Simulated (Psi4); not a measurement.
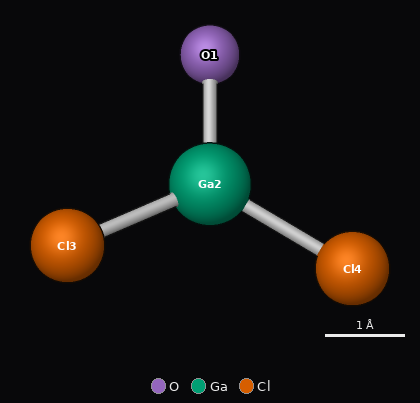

The structure as given in the input (ball-and-stick view, seen at a tilt; atoms are numbered from 1 in the order of the input). Sticks mark near contacts. Bond lengths as drawn: Cl–Ga 2.11 Å and Ga–O 1.79 Å.

# Run report: GaCl2O, property calculation

The run: property calculation of GaCl2O, multiplicity 2, SMILES [O][Ga]([Cl])[Cl]. Method and program: wB97X-D/aug-cc-pVDZ, UKS (Psi4 1.11).

The geometry comes from this level: PBE0-D4/def2-TZVP.

The input (calc.inp):
```
memory 1600 MB

molecule {
  0 2
  O      0.746300     1.055700     1.312100
  Ga     0.035800     0.016900     0.034200
  Cl     0.760400    -1.952900    -0.180900
  Cl    -1.486800     0.819800    -1.185700
  units angstrom
  symmetry c1
}

set {
  basis                aug-cc-pVDZ
  reference            uks
  puream               true
  scf_type             df
  dft_radial_points    99
  dft_spherical_points 590
  df_basis_scf         def2-universal-jfit
  maxiter              100
}

E, wfn = energy('wb97x-d', return_wfn=True)
oeprop(wfn, 'DIPOLE', 'QUADRUPOLE', 'MULLIKEN_CHARGES', 'LOWDIN_CHARGES')
```

Run on 1 thread of AMD EPYC (Zen 5), 16 GiB of memory available, shared host.

Run as:
```bash
psi4 calc.inp calc.out -n 1
```

What the program printed:
```
Psi4 1.11 release

   => Loading Basis Set <=

    Name: AUG-CC-PVDZ
    Role: ORBITAL
    Keyword: BASIS

   => WB97X-D: Empirical Dispersion <=

    Chai and Head-Gordon Dispersion Correction

        s6 =       1.000000

         ---------------------------------------------------------
                                   SCF
                              UKS Reference
                        1 Threads,   1525 MiB Core
         ---------------------------------------------------------

  ==> Geometry <==

    Molecular point group: c1
    Full point group: C1

    Geometry (in Angstrom), charge = 0, multiplicity = 2:

       Center              X                  Y                   Z               Mass
    ------------   -----------------  -----------------  -----------------  -----------------
         O            0.817312285685     1.195005082493     1.469949264797    15.994914619570
         GA           0.106812285685     0.156205082493     0.192049264797    68.925573500000
         CL           0.831412285685    -1.813594917507    -0.023050735203    34.968852682000
         CL          -1.415787714315     0.959105082493    -1.027850735203    34.968852682000

  Running in c1 symmetry.

  Rotational constants: A =      0.15167  B =      0.07013  C =      0.04796 [cm^-1]
  Rotational constants: A =   4547.06061  B =   2102.54530  C =   1437.73948 [MHz]
  Nuclear repulsion =  421.632953600936958

  Charge       = 0
  Multiplicity = 2
  Electrons    = 73
  Nalpha       = 37
  Nbeta        = 36

  ==> Algorithm <==

  SCF Algorithm Type is DF.
  DIIS enabled.
  MOM disabled.
  Fractional occupation disabled.
  Guess Type is SAD.
  Energy threshold   = 1.00e-06
  Density threshold  = 1.00e-06
  Integral threshold = 1.00e-12

  ==> Primary Basis <==

  Basis Set: AUG-CC-PVDZ
    Blend: AUG-CC-PVDZ
    Number of shells: 45
    Number of basis functions: 113
    Number of Cartesian functions: 122
    Spherical Harmonics?: true
    Max angular momentum: 2

  ==> DFT Potential <==

   => LibXC <=

    Version 7.1.2

   => Composite Functional: WB97X-D <=

    wB97X-D Hyb-GGA Exchange-Correlation Functional

    Deriv               =              1
    GGA                 =           TRUE
    Meta                =          FALSE

    Exchange Hybrid     =           TRUE
    MP2 Hybrid          =          FALSE

   => Exchange-Correlation Functionals <=

    1.0000   wB97X-D range-separated functional

   => Exact (HF) Exchange <=

    0.7780            HF,LR [omega = 0.2000]
    0.2220               HF

   => LibXC Density Thresholds  <==

    XC_HYB_GGA_XC_WB97X_D:  1.00E-14

   => Molecular Quadrature <=

    Radial Scheme          =       TREUTLER
    Pruning Scheme         =           NONE
    Nuclear Scheme         =       TREUTLER

    Blocking Scheme        =         OCTREE
    BS radius alpha        =              1
    Pruning alpha          =              1
    Radial Points          =             99
    Spherical Points       =            590
    Total Points           =         228187
    Total Blocks           =           1831
    Max Points             =            256
    Max Functions          =            113
    Weights Tolerance      =       1.00E-15

   => Loading Basis Set <=

    Name: DEF2-UNIVERSAL-JFIT
    Role: JKFIT
    Keyword: DF_BASIS_SCF

  ==> Integral Setup <==

  DFHelper Memory: AOs need 0.063 GiB; user supplied 0.485 GiB.
  SCF_SUBTYPE=INCORE selected. In-core MEM_DF algorithm will be used.
  Using in-core AOs.

  ==> MemDFJK: Density-Fitted J/K Matrices <==

    J tasked:                   Yes
    K tasked:                   Yes
    wK tasked:                  Yes
    Omega:                2.000E-01
    Memory [MiB]:               496
    Algorithm:                 Core
    Schwarz Cutoff:           1E-12
    Mask sparsity (%):       0.0000
    Fitting Condition:        1E-10

   => Auxiliary Basis Set <=

  Basis Set: DEF2-UNIVERSAL-JFIT
    Blend: DEF2-UNIVERSAL-JFIT
    Number of shells: 67
    Number of basis functions: 209
    Number of Cartesian functions: 260
    Spherical Harmonics?: true
    Max angular momentum: 4

  Cached 100.0% of DFT collocation blocks in 0.632 [GiB].

  Minimum eigenvalue in the overlap matrix is 1.1463366700E-03.
  Reciprocal condition number of the overlap matrix is 1.9999698527E-04.
    Using symmetric orthogonalization.

  ==> Pre-Iterations <==

  SCF Guess: Superposition of Atomic Densities via on-the-fly atomic UHF (no occupation information).

   -------------------------
    Irrep   Nso     Nmo
   -------------------------
     A        113     113
   -------------------------
    Total     113     113
   -------------------------

  ==> Iterations <==

                           Total Energy        Delta E     RMS |[F,P]|

   @DF-UKS iter SAD: -2911.87216185808893   -2.91187e+03   0.00000e+00
   @DF-UKS iter   1: -2914.60326939742708   -2.73111e+00   1.21896e-02 ADIIS/DIIS
   @DF-UKS iter   2: -2911.98089559488471    2.62237e+00   2.32639e-02 ADIIS/DIIS
   @DF-UKS iter   3: -2915.35455712500061   -3.37366e+00   6.70662e-03 ADIIS/DIIS
   @DF-UKS iter   4: -2915.56530183649738   -2.10745e-01   4.87160e-03 ADIIS/DIIS
   @DF-UKS iter   5: -2915.69393172884020   -1.28630e-01   1.78413e-03 ADIIS/DIIS
   @DF-UKS iter   6: -2915.72222604268700   -2.82943e-02   5.70531e-04 ADIIS/DIIS
   @DF-UKS iter   7: -2915.72763260717556   -5.40656e-03   2.51760e-04 ADIIS/DIIS
   @DF-UKS iter   8: -2915.72832227190020   -6.89665e-04   6.52104e-05 DIIS
   @DF-UKS iter   9: -2915.72843632373952   -1.14052e-04   2.07341e-05 DIIS
   @DF-UKS iter  10: -2915.72844801882229   -1.16951e-05   9.08055e-06 DIIS
   @DF-UKS iter  11: -2915.72844954948869   -1.53067e-06   1.58748e-06 DIIS
   @DF-UKS iter  12: -2915.72844962514409   -7.56554e-08   6.36295e-07 DIIS
  Energy and wave function converged.

  ==> Post-Iterations <==

   Electrons on quadrature grid:
      Nalpha   =   36.9999996339 ; deviation = -3.661e-07
      Nbeta    =   35.9999996592 ; deviation = -3.408e-07
      Ntotal   =   72.9999992931 ; deviation = -7.069e-07

   @Spin Contamination Metric:   4.811902265E-03
   @S^2 Expected:                7.500000000E-01
   @S^2 Observed:                7.548119023E-01
   @S   Expected:                5.000000000E-01
   @S   Observed:                5.000000000E-01

    Orbital Energies [Eh]
    ---------------------

    Alpha Occupied:

       1A   -372.305449     2A   -101.710396     3A   -101.710384
       4A    -45.757797     5A    -40.544160     6A    -40.543581
       7A    -40.543149     8A    -19.358911     9A     -9.546543
      10A     -9.546512    11A     -7.278158    12A     -7.278145
      13A     -7.268239    14A     -7.268226    15A     -7.267990
      16A     -7.267978    17A     -5.635984    18A     -3.929735
      19A     -3.929267    20A     -3.929094    21A     -1.115273
      22A     -0.992373    23A     -0.989799    24A     -0.966606
      25A     -0.965860    26A     -0.958136    27A     -0.925193
      28A     -0.916247    29A     -0.584274    30A     -0.533030
      31A     -0.495500    32A     -0.476549    33A     -0.470566
      34A     -0.440737    35A     -0.435864    36A     -0.433526
      37A     -0.427843

    Alpha Virtual:

      38A     -0.015331    39A      0.011508    40A      0.042052
      41A      0.042452    42A      0.044956    43A      0.060642
      44A      0.112707    45A      0.118380    46A      0.132175
      47A      0.143467    48A      0.145630    49A      0.154942
      50A      0.155628    51A      0.166054    52A      0.167218
      53A      0.169231    54A      0.190147    55A      0.207015
      56A      0.232191    57A      0.239871    58A      0.248409
      59A      0.256405    60A      0.283266    61A      0.317515
      62A      0.340403    63A      0.348347    64A      0.354568
      65A      0.379950    66A      0.410000    67A      0.413542
      68A      0.425592    69A      0.433156    70A      0.435457
      71A      0.449976    72A      0.453025    73A      0.475648
      74A      0.530821    75A      0.597127    76A      0.628866
      77A      0.632111    78A      0.632550    79A      0.641607
      80A      0.782384    81A      0.782854    82A      0.805926
      83A      0.826128    84A      0.836825    85A      0.903792
      86A      0.962676    87A      0.975251    88A      0.992247
      89A      1.045979    90A      1.052057    91A      1.061331
      92A      1.098821    93A      1.228886    94A      1.229497
      95A      1.237652    96A      1.246659    97A      1.261395
      98A      1.270372    99A      1.288737   100A      1.295969
     101A      1.299491   102A      1.316232   103A      1.330784
     104A      1.397045   105A      1.452679   106A      1.480000
     107A      1.632878   108A      2.225289   109A      3.247304
     110A      3.268637   111A      3.355046   112A      3.369939
     113A      3.399433

    Beta Occupied:

       1A   -372.305515     2A   -101.710335     3A   -101.710323
       4A    -45.757678     5A    -40.544014     6A    -40.543413
       7A    -40.543172     8A    -19.336776     9A     -9.546469
      10A     -9.546437    11A     -7.277968    12A     -7.277955
      13A     -7.268103    14A     -7.268090    15A     -7.267965
      16A     -7.267953    17A     -5.635886    18A     -3.929802
      19A     -3.928905    20A     -3.928601    21A     -1.048330
      22A     -0.992206    23A     -0.988244    24A     -0.966597
      25A     -0.965962    26A     -0.946821    27A     -0.922114
      28A     -0.915045    29A     -0.577763    30A     -0.490556
      31A     -0.478379    32A     -0.460004    33A     -0.433485
      34A     -0.428585    35A     -0.428007    36A     -0.420956

    Beta Virtual:

      37A     -0.114659    38A     -0.010865    39A      0.013308
      40A      0.042279    41A      0.043384    42A      0.044351
      43A      0.061537    44A      0.113592    45A      0.118847
      46A      0.133538    47A      0.143925    48A      0.145597
      49A      0.155057    50A      0.166383    51A      0.167865
      52A      0.168491    53A      0.171655    54A      0.190106
      55A      0.207347    56A      0.233170    57A      0.242600
      58A      0.251543    59A      0.257179    60A      0.283410
      61A      0.322935    62A      0.340760    63A      0.349343
      64A      0.355406    65A      0.379894    66A      0.409873
      67A      0.413634    68A      0.426433    69A      0.433835
      70A      0.435482    71A      0.450394    72A      0.456131
      73A      0.476924    74A      0.534560    75A      0.597516
      76A      0.629495    77A      0.634354    78A      0.636255
      79A      0.642993    80A      0.786552    81A      0.787802
      82A      0.809542    83A      0.826164    84A      0.839813
      85A      0.915727    86A      0.964030    87A      0.989749
      88A      0.993947    89A      1.048980    90A      1.053555
      91A      1.072386    92A      1.138331    93A      1.228948
      94A      1.236118    95A      1.238509    96A      1.258480
      97A      1.261583    98A      1.279126    99A      1.289490
     100A      1.296311   101A      1.299961   102A      1.317862
     103A      1.331441   104A      1.404832   105A      1.484436
     106A      1.488579   107A      1.647751   108A      2.256039
     109A      3.321998   110A      3.351688   111A      3.371912
     112A      3.436385   113A      3.443392

    Final Occupation by Irrep:
              A
    DOCC [    36 ]
    SOCC [     1 ]
    NA   [    37 ]
    NB   [    36 ]

  @DF-UKS Final Energy: -2915.72844962514409

   => Energetics <=

    Nuclear Repulsion Energy =            421.6329536009369576
    One-Electron Energy =               -4894.7945798216333060
    Two-Electron Energy =                1660.8493873733216333
    DFT Exchange-Correlation Energy =    -103.4154072029752456
    Empirical Dispersion Energy =          -0.0008035747945287
    VV10 Nonlocal Energy =                  0.0000000000000000
    Total Energy =                      -2915.7284496251445489

  UHF NO Occupations:
  HONO-2 :   35  A 1.9991768
  HONO-1 :   36  A 1.9990607
  HONO-0 :   37  A 1.0000000
  LUNO+0 :   38  A 0.0009393
  LUNO+1 :   39  A 0.0008232
  LUNO+2 :   40  A 0.0005268
  LUNO+3 :   41  A 0.0001143

Computation Completed

Properties will be evaluated at   0.000000,   0.000000,   0.000000 [a0]

Properties computed using the SCF density matrix

 Multipole Moments:

 ------------------------------------------------------------------------------------
     Multipole            Electronic (a.u.)      Nuclear  (a.u.)        Total (a.u.)
 ------------------------------------------------------------------------------------

 L = 1.  Multiply by 2.5417464519 to convert [e a0] to [Debye]
 Dipole X            :          0.0748733           -0.1600657           -0.0851924
 Dipole Y            :          0.1099114           -0.2341918           -0.1242804
 Dipole Z            :          0.1343692           -0.2876233           -0.1532540
 Magnitude           :                                                    0.2149190

 ------------------------------------------------------------------------------------

	total time  =         14 seconds =       0.23 minutes

Properties will be evaluated at   0.000000,   0.000000,   0.000000 [a0]
OEProp: No title given, name of density matrix used for the following properties is 'SCF alpha density'

 Multipole Moments:

 ------------------------------------------------------------------------------------
     Multipole            Electronic (a.u.)      Nuclear  (a.u.)        Total (a.u.)
 ------------------------------------------------------------------------------------

 L = 1.  Multiply by 2.5417464519 to convert [e a0] to [Debye]
 Dipole X            :          0.0748733           -0.1600657           -0.0851924
 Dipole Y            :          0.1099114           -0.2341918           -0.1242804
 Dipole Z            :          0.1343692           -0.2876233           -0.1532540
 Magnitude           :                                                    0.2149190

 L = 2.  Multiply by 1.3450342976 to convert [e a0^2] to [Debye ang]
 Quadrupole XX       :       -218.9091790          183.9976543          -34.9115247
 Quadrupole XY       :        144.3709399         -144.2235987            0.1473412
 Quadrupole XZ       :       -125.7958034          123.7734099           -2.0223935
 Quadrupole YY       :       -335.4788059          299.0190156          -36.4597903
 Quadrupole YZ       :          2.1996489           -3.8048300           -1.6051811
 Quadrupole ZZ       :       -165.8856295          129.9814791          -35.9041504
 Traceless XX        :         21.1820258          -20.3350620            0.8469638
 Traceless YY        :        -95.3876011           94.6862993           -0.7013019
 Traceless ZZ        :         74.2055753          -74.3512372           -0.1456619

 ------------------------------------------------------------------------------------
  Mulliken Charges: (a.u.)
   Center  Symbol    Alpha    Beta     Spin     Total
       1     O     4.74955  3.73577  1.01378 -0.48533
       2    GA    14.97507 15.00696 -0.03188  1.01797
       3    CL     8.63770  8.62865  0.00906 -0.26635
       4    CL     8.63767  8.62862  0.00905 -0.26629

   Total alpha = 37.00000, Total beta = 36.00000, Total charge =  0.00000

  Lowdin Charges: (a.u.)
   Center  Symbol    Alpha    Beta     Spin     Total
       1     O     4.64736  3.66918  0.97818 -0.31653
       2    GA    15.38341 15.37829  0.00511  0.23830
       3    CL     8.48463  8.47628  0.00836  0.03909
       4    CL     8.48461  8.47626  0.00835  0.03914

  Total alpha = 37.00000, Total beta = 36.00000, Total charge =  0.00000

    Psi4 run time: 0:00:14.81
```

Key numbers:

```json
{"quantity": "outcome", "value": "converged"}
{"quantity": "total energy", "value": "−2915.728450 hartree"}
{"quantity": "dispersion energy", "value": "−0.000804 hartree"}
{"quantity": "basis functions", "value": "113"}
{"quantity": "⟨S²⟩", "value": "0.755"}
{"quantity": "dipole moment", "value": "0.55 D"}
{"quantity": "wall time", "value": "16 s"}
{"quantity": "peak memory", "value": "1 GiB"}
```

These settings are looser than, or depart from, a standard set-up, so the numbers are not reference values for this system. Further notes kept with the run: Coulomb fitting set used for exchange.
